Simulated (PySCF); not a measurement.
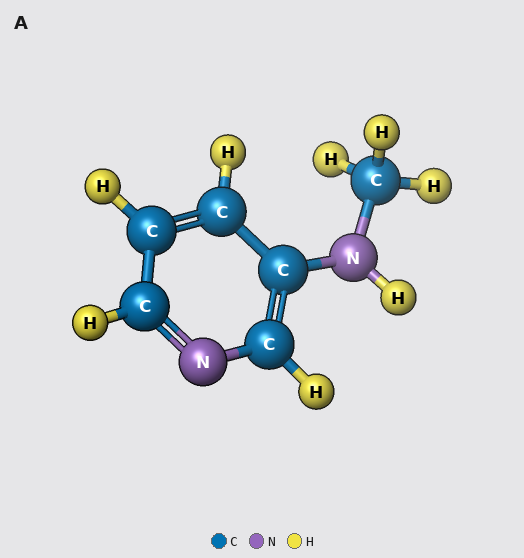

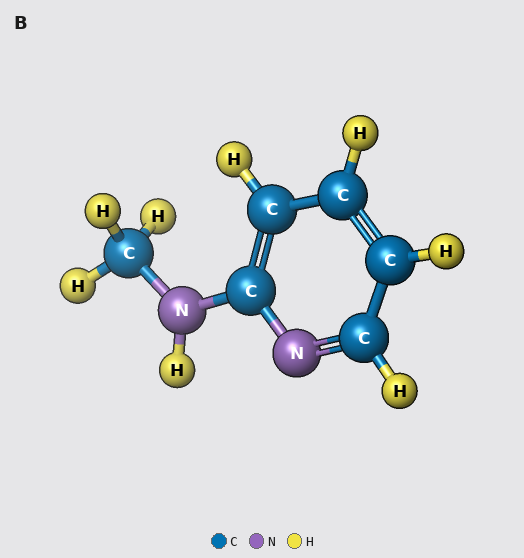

2 stationary structures of one formula. Geometries: PBE0-D3(BJ)/def2-SVP. Electronic energies: PBE0-D3(BJ)/def2-SVP (PySCF 2.14.0), without zero-point energy. No frequency run is at hand to confirm each as a minimum. Each is one conformer, not always the lowest.

### How are they related?

They are constitutional isomers of C6H8N2: A `CNc1cccnc1`, B `CNc1ccccn1`.

### Which is lowest in energy, and by how much?

B is lowest; A lies 0.315 eV above it.

Cost: of two timed runs behind this (PBE0-D3(BJ)/def2-SVP geometry optimisation; inputs of 16 atoms), the shorter took 56 s of wall time and the longer 70 s, on one thread (processor not recorded).
